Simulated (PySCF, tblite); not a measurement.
# C3H9N: changes of charge, electronic excitations, EPR parameters, part 2 of 3

tblite 0.8.0 and PySCF 2.14.0. Atoms count from 0. The steps go on from the part before.

## 8. Relaxing the molecule with GFN2-xTB

This step treats C3H9N+ (doublet), labelled `CC[NH+]C` (the label fixes atoms and charge, not where charge and spin sit).

The job: settings as JSON, then the geometry in Å.

```
{"job": {"kind": "relax", "xc": "GFN2-xTB", "basis": "xTB"}, "charge": 1, "multiplicity": 2}
C      1.461800     0.042400     0.522500
C      0.410500    -0.860800    -0.159000
N     -0.620300    -0.234500    -0.878600
C     -1.552300     0.594100    -0.131500
H      1.953900     0.672000    -0.209500
H      0.968800     0.719200     1.256000
H      2.216700    -0.529200     1.044100
H      0.955500    -1.553200    -0.812500
H     -0.040500    -1.515200     0.631400
H     -0.259700     0.306900    -1.648800
H     -2.061700    -0.054400     0.633900
H     -2.343000     0.978600    -0.767900
H     -1.109400     1.438500     0.451100
```

What it wrote:

```text
step      E/eV     max force
  0    -365.42350    3.061
  1    -365.63303    1.881
  2    -365.72858    1.022
  3    -365.77493    0.473
  4    -365.79046    0.312
  5    -365.79601    0.308
  6    -365.80235    0.239
  7    -365.80792    0.249
  8    -365.81337    0.218
  9    -365.81706    0.145
 10    -365.81957    0.138
 11    -365.82155    0.147
 12    -365.82368    0.137
 13    -365.82567    0.112
 14    -365.82727    0.105
 15    -365.82887    0.121
 16    -365.83078    0.138
 17    -365.83288    0.135
 18    -365.83488    0.128
 19    -365.83663    0.110
 20    -365.83836    0.108
 21    -365.84028    0.119
 22    -365.84209    0.113
 23    -365.84334    0.108
 24    -365.84413    0.090
 25    -365.84473    0.074
 26    -365.84538    0.077
 27    -365.84632    0.097
 28    -365.84758    0.096
 29    -365.84922    0.119
 30    -365.85162    0.143
 31    -365.85564    0.149
 32    -365.86238    0.198
 33    -365.86964    0.274
 34    -365.87596    0.300
 35    -365.87965    0.376
 36    -365.88977    0.198
 37    -365.89601    0.165
 38    -365.90212    0.130
 39    -365.90351    0.142
 40    -365.90657    0.276
 41    -365.90942    0.138
 42    -365.91117    0.113
 43    -365.91292    0.121
 44    -365.91402    0.088
 45    -365.91562    0.124
 46    -365.91781    0.116
 47    -365.91972    0.107
 48    -365.92111    0.091
 49    -365.92170    0.157
 50    -365.92298    0.105
 51    -365.92403    0.063
 52    -365.92487    0.052
 53    -365.92548    0.047
 54    -365.92597    0.052
 55    -365.92643    0.052
 56    -365.92679    0.060
 57    -365.92714    0.062
 58    -365.92768    0.060
 59    -365.92848    0.087
 60    -365.92882    0.122
 61    -365.92939    0.113
 62    -365.92995    0.153
 63    -365.93037    0.050
 64    -365.93075    0.037
 65    -365.93131    0.059
 66    -365.93167    0.042
 67    -365.93200    0.045
 68    -365.93228    0.042
 69    -365.93253    0.043
 70    -365.93281    0.050
 71    -365.93310    0.044
 72    -365.93335    0.054
 73    -365.93363    0.043
 74    -365.93404    0.056
 75    -365.93477    0.081
 76    -365.93622    0.120
 77    -365.93900    0.216
 78    -365.94103    0.114
 79    -365.94280    0.107
 80    -365.94473    0.129
 81    -365.94656    0.137
 82    -365.94842    0.158
 83    -365.94912    0.131
 84    -365.95072    0.108
 85    -365.95167    0.113
 86    -365.95270    0.103
 87    -365.95376    0.077
 88    -365.95467    0.091
 89    -365.95520    0.065
 90    -365.95555    0.041
 91    -365.95584    0.038
 92    -365.95613    0.041
 93    -365.95627    0.038
 94    -365.95652    0.029
 95    -365.95669    0.027
 96    -365.95686    0.023
 97    -365.95696    0.028
 98    -365.95703    0.023
 99    -365.95711    0.023
100    -365.95723    0.027
101    -365.95735    0.025
102    -365.95745    0.020
103    -365.95752    0.018
104    -365.95759    0.024
105    -365.95768    0.022
106    -365.95781    0.023
107    -365.95793    0.019
108    -365.95803    0.022
109    -365.95810    0.018
110    -365.95814    0.014
111    -365.95815    0.009
```

Along the way: (not every step is listed)

```csv
step,energy from step 0 (eV),largest force (eV/Å)
0,0.0000,3.0607
1,-0.2095,1.8810
2,-0.3051,1.0218
3,-0.3514,0.4734
4,-0.3670,0.3122
5,-0.3725,0.3080
6,-0.3788,0.2391
7,-0.3844,0.2485
8,-0.3899,0.2184
17,-0.4094,0.1348
26,-0.4219,0.0774
35,-0.4562,0.3760
44,-0.4905,0.0877
53,-0.5020,0.0469
62,-0.5065,0.1533
71,-0.5096,0.0436
80,-0.5212,0.1291
89,-0.5317,0.0654
98,-0.5335,0.0230
106,-0.5343,0.0230
107,-0.5344,0.0194
108,-0.5345,0.0221
109,-0.5346,0.0183
110,-0.5346,0.0136
111,-0.5346,0.0094
```

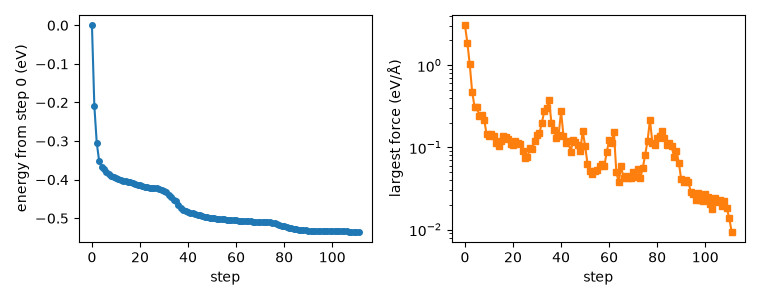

Energy and force, step by step.

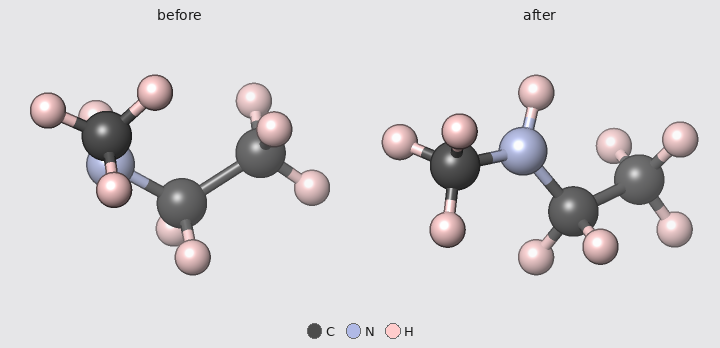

Before and after, at one scale.

Close pairs (by a distance rule), those that changed most:

```csv
bond,before (Å),after (Å),change (Å)
N2–C3,1.454,1.405,-0.049
C3–H10,1.125,1.089,-0.036
C0–C1,1.544,1.510,-0.034
C0–H5,1.113,1.089,-0.024
C3–H12,1.117,1.099,-0.019
C3–H11,1.085,1.100,+0.015
C1–H8,1.121,1.108,-0.013
C1–H7,1.097,1.106,+0.009
```

The next job starts from the end point, and lists it.

## 9. Vibrational analysis with GFN2-xTB

The job: settings as JSON, then the geometry in Å.

```
{"job": {"kind": "ir", "xc": "GFN2-xTB", "basis": "xTB"}, "charge": 1, "multiplicity": 2}
C      1.827803    -0.200086     0.297718
C      0.357725    -0.544080     0.271016
N     -0.458335     0.483166    -0.221599
C     -1.847121     0.387448    -0.410850
H      2.190381     0.059867    -0.695778
H      2.024829     0.643102     0.958286
H      2.403320    -1.048224     0.656919
H      0.179562    -1.466971    -0.312646
H      0.017186    -0.828445     1.286306
H     -0.010286     1.360351    -0.468772
H     -2.228233    -0.578628    -0.082785
H     -2.107738     0.542292    -1.468292
H     -2.368730     1.194700     0.121740
```

What it wrote:

```text
mode    cm-1     km/mol
  1      54.0      3.06
  2     131.3      9.75
  3     184.3      3.86
  4     276.0      0.92
  5     469.7      4.04
  6     491.4    115.73
  7     718.9     12.85
  8     921.2      3.12
  9     995.6     12.47
 10    1024.8     26.56
 11    1034.7      1.50
 12    1092.2     51.79
 13    1118.3      1.47
 14    1174.0      5.26
 15    1205.5    192.00
 16    1251.8      4.63
 17    1317.1    145.82
 18    1356.6     41.35
 19    1359.9     73.68
 20    1377.3     23.62
 21    1409.8     61.81
 22    1433.3     28.66
 23    1445.8     20.39
 24    1452.1      4.51
 25    2761.3     17.59
 26    2827.8     29.77
 27    2874.1     20.40
 28    2922.8     60.89
 29    3027.7      0.38
 30    3034.2     17.36
 31    3042.7      2.58
 32    3076.2      3.07
 33    3352.7     40.26
ZPE 300.354  H(298)-E 319.290  G(298)-E 223.871 kJ/mol  S 320.04 J/(mol K)
```

The strongest bands and the atoms that carry them (share of the mass-weighted mode):

```csv
cm⁻¹,km/mol,atoms
491,115.7,"H9 69 %, N2 19 %"
1092,51.8,"C1 33 %, C0 30 %"
1206,192.0,"H9 28 %, C1 23 %, N2 18 %"
1317,145.8,"H7 26 %, H9 24 %, H8 23 %"
1357,41.4,"H10 52 %, H11 22 %, H12 18 %"
1360,73.7,"H11 21 %, H12 21 %, H7 17 %, H8 16 %"
1410,61.8,"H5 30 %, H4 28 %, C0 18 %, H6 18 %"
2923,60.9,"H12 63 %, H11 32 %"
```

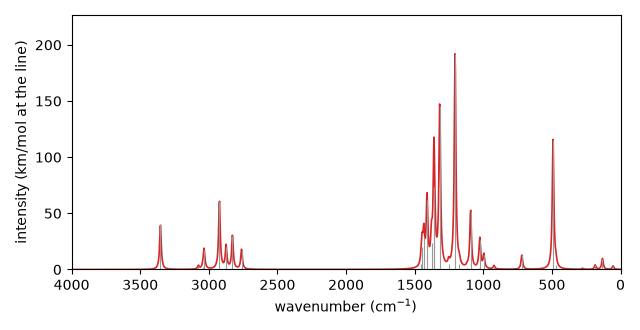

The infrared spectrum from these modes, unscaled. Lines are broadened to a width of 14 cm⁻¹ (Lorentzian).

## 10. Optimising the geometry at PBE0-D3(BJ)/def2-SVP

This step treats C₃H₉N+ (doublet), labelled `CC[NH+]C` (the label fixes atoms and charge, not where charge and spin sit).

The job, as its differences from that of step 9:

```diff
@@ -1,2 +1,2 @@
-{"job": {"kind": "ir", "xc": "GFN2-xTB", "basis": "xTB"}, "charge": 1, "multiplicity": 2}
+{"job": {"xc": "PBE0", "basis": "def2-SVP", "d3": "d3bj", "grid": 1, "kind": "geom"}, "charge": 1, "multiplicity": 2}
 C      1.827803    -0.200086     0.297718
```

What it wrote:

```text
step   0  E = -173.85395915  max force = 0.019530
step   1  E = -173.85574872  max force = 0.003261
step   2  E = -173.85578138  max force = 0.000390
step   3  E = -173.85578264  max force = 0.000141
optimisation converged
```

It took 18 s on 1 thread of Arm Neoverse V1, shared host.

Step by step:

```csv
step,energy from step 0 (eV),largest force component (eV/Å)
0,0.0000,1.0043
1,-0.0487,0.1677
2,-0.0496,0.0201
3,-0.0496,0.0073
```

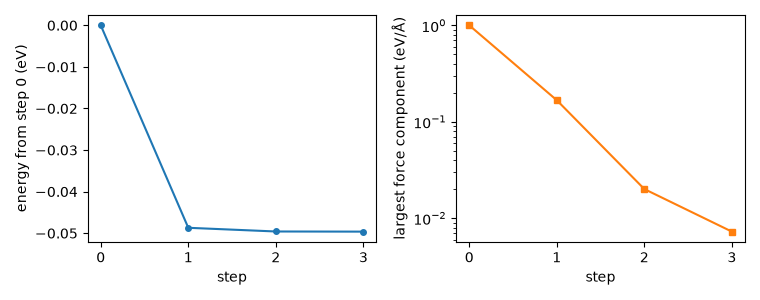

Energy and largest force along the relaxation.

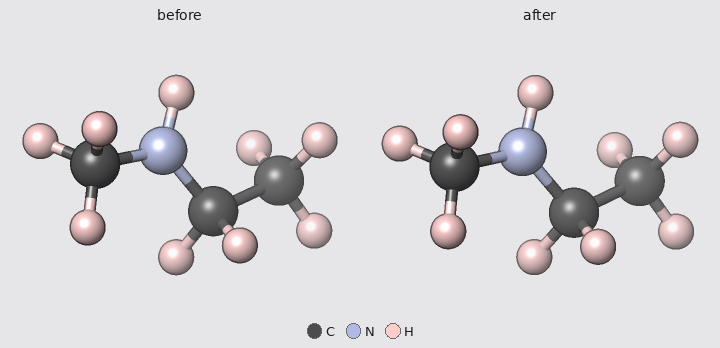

Before and after, at one scale.

Close pairs (by a distance rule), those that changed most:

```csv
bond,before (Å),after (Å),change (Å)
C1–N2,1.401,1.429,+0.028
N2–C3,1.405,1.423,+0.018
C0–H6,1.086,1.098,+0.012
N2–H9,1.016,1.027,+0.011
C0–H5,1.089,1.100,+0.011
C0–H4,1.089,1.100,+0.011
C3–H11,1.100,1.107,+0.007
C3–H10,1.089,1.096,+0.007
```

The next job starts from the end point, and lists it.

```csv
at the end point,value
"rotational constants (GHz, main isotopes)","27.628, 3.812, 3.575"
⟨S²⟩,0.755
```

## 11. Harmonic vibrations (C3H9N+ (doublet), CC[NH+]C): PBE0-D3(BJ)/def2-SVP

The job: settings as JSON, then the geometry in Å.

```
{"job": {"xc": "PBE0", "basis": "def2-SVP", "d3": "d3bj", "grid": 2, "kind": "hessian"}, "charge": 1, "multiplicity": 2}
C      1.847690    -0.185321     0.291934
C      0.383524    -0.550092     0.263873
N     -0.467753     0.488596    -0.224494
C     -1.875458     0.369976    -0.396523
H      2.228525     0.038896    -0.715447
H      2.040613     0.671829     0.954100
H      2.423311    -1.036465     0.679634
H      0.174220    -1.449878    -0.353926
H     -0.006140    -0.829047     1.268245
H     -0.034081     1.386099    -0.471158
H     -2.228135    -0.613474    -0.063931
H     -2.126558     0.526780    -1.463623
H     -2.384298     1.177335     0.162407
```

What it wrote:

```text
coarse grid: 9904 points
cycle   1  E = -173.8018838980  dE =  4.594e-01  |g| = 2.450e-01  |ddm| = 2.327e+00
cycle   2  E = -173.7897208599  dE =  1.216e-02  |g| = 3.085e-01  |ddm| = 5.518e-01
cycle   3  E = -173.8341703457  dE = -4.445e-02  |g| = 3.905e-02  |ddm| = 2.468e-01
cycle   4  E = -173.8347871830  dE = -6.168e-04  |g| = 1.827e-02  |ddm| = 4.231e-02
cycle   5  E = -173.8349868447  dE = -1.997e-04  |g| = 5.806e-03  |ddm| = 1.964e-02
cycle   6  E = -173.8350121175  dE = -2.527e-05  |g| = 1.274e-03  |ddm| = 8.465e-03
cycle   7  E = -173.8350139015  dE = -1.784e-06  |g| = 3.826e-04  |ddm| = 2.447e-03
final grid: 92968 points
cycle   8  E = -173.8558256961  dE = -2.239e-05  |g| = 4.563e-03  |ddm| = 1.238e-02
cycle   9  E = -173.8558255804  dE =  1.157e-07  |g| = 4.633e-03  |ddm| = 8.032e-03
cycle  10  E = -173.8558368640  dE = -1.128e-05  |g| = 2.242e-04  |ddm| = 4.064e-03
cycle  11  E = -173.8558368858  dE = -2.178e-08  |g| = 1.098e-04  |ddm| = 2.511e-04
cycle  12  E = -173.8558368914  dE = -5.648e-09  |g| = 2.335e-05  |ddm| = 8.959e-05
cycle  13  E = -173.8558368918  dE = -3.913e-10  |g| = 1.363e-05  |ddm| = 3.386e-05
cycle  14  E = -173.8558368919  dE = -1.114e-10  |g| = 4.263e-06  |ddm| = 1.634e-05
cycle  15  E = -173.8558368920  dE = -1.421e-11  |g| = 9.126e-07  |ddm| = 6.577e-06
converged SCF energy = -173.8558368920

mode    cm-1
  1      27.5
  2     104.8
  3     228.8
  4     278.4
  5     470.5
  6     551.2
  7     756.0
  8     870.2
  9    1005.7
 10    1028.9
 11    1088.4
 12    1091.3
 13    1130.7
 14    1203.5
 15    1244.4
 16    1328.9
 17    1364.9
 18    1374.0
 19    1406.2
 20    1412.2
 21    1443.8
 22    1466.2
 23    1468.6
 24    1514.6
 25    2977.0
 26    3013.7
 27    3017.8
 28    3076.1
 29    3093.7
 30    3177.3
 31    3191.4
 32    3212.9
 33    3509.9
ZPE 311.804  H(298)-E 330.641  G(298)-E 234.857 kJ/mol  S 321.26 J/(mol K)
```

Run time: 5 min. Hardware: 1 thread of Arm Neoverse V1, shared host; peak memory 1.7 GiB.

Zero-point energy 311.80 kJ/mol (xTB gave 300.35).

## 12. Single point (C₃H₉N): wB97X-D3(BJ)/ma-def2-TZVP

Geometry: PBE0-D3(BJ)/def2-SVP, that of another charge or spin state.

The job, as its differences from that of step 11:

```diff
@@ -1,2 +1,2 @@
-{"job": {"xc": "PBE0", "basis": "def2-SVP", "d3": "d3bj", "grid": 2, "kind": "hessian"}, "charge": 1, "multiplicity": 2}
+{"job": {"kind": "sp", "xc": "wB97X", "basis": "ma-def2-TZVP", "d3": "d3bj", "grid": 2}, "charge": 0, "multiplicity": 1}
 C      1.847690    -0.185321     0.291934
```

What it wrote:

```text
coarse grid: 9904 points
cycle   1  E = -174.6181121291  dE =  3.591e-01  |g| = 2.668e-01  |ddm| = 2.286e+00
cycle   2  E = -174.6278657016  dE = -9.754e-03  |g| = 2.103e-01  |ddm| = 3.393e-01
cycle   3  E = -174.6360356939  dE = -8.170e-03  |g| = 3.192e-02  |ddm| = 1.266e-01
cycle   4  E = -174.6362997932  dE = -2.641e-04  |g| = 8.301e-03  |ddm| = 4.407e-02
cycle   5  E = -174.6363176703  dE = -1.788e-05  |g| = 2.271e-03  |ddm| = 9.846e-03
cycle   6  E = -174.6363197910  dE = -2.121e-06  |g| = 4.358e-04  |ddm| = 5.233e-03
final grid: 92968 points
cycle   7  E = -174.6219120118  dE = -4.057e-05  |g| = 2.566e-03  |ddm| = 3.414e-02
cycle   8  E = -174.6219131174  dE = -1.106e-06  |g| = 1.526e-03  |ddm| = 4.138e-03
cycle   9  E = -174.6219136403  dE = -5.229e-07  |g| = 2.113e-04  |ddm| = 1.059e-03
cycle  10  E = -174.6219136549  dE = -1.465e-08  |g| = 8.671e-05  |ddm| = 4.367e-04
cycle  11  E = -174.6219136565  dE = -1.590e-09  |g| = 1.996e-05  |ddm| = 6.989e-05
converged SCF energy = -174.6219136565
```

It took 8 s on 1 thread of Arm Neoverse V1, shared host; peak memory 0.65 GiB.

(Continued in part 3 of 3.)
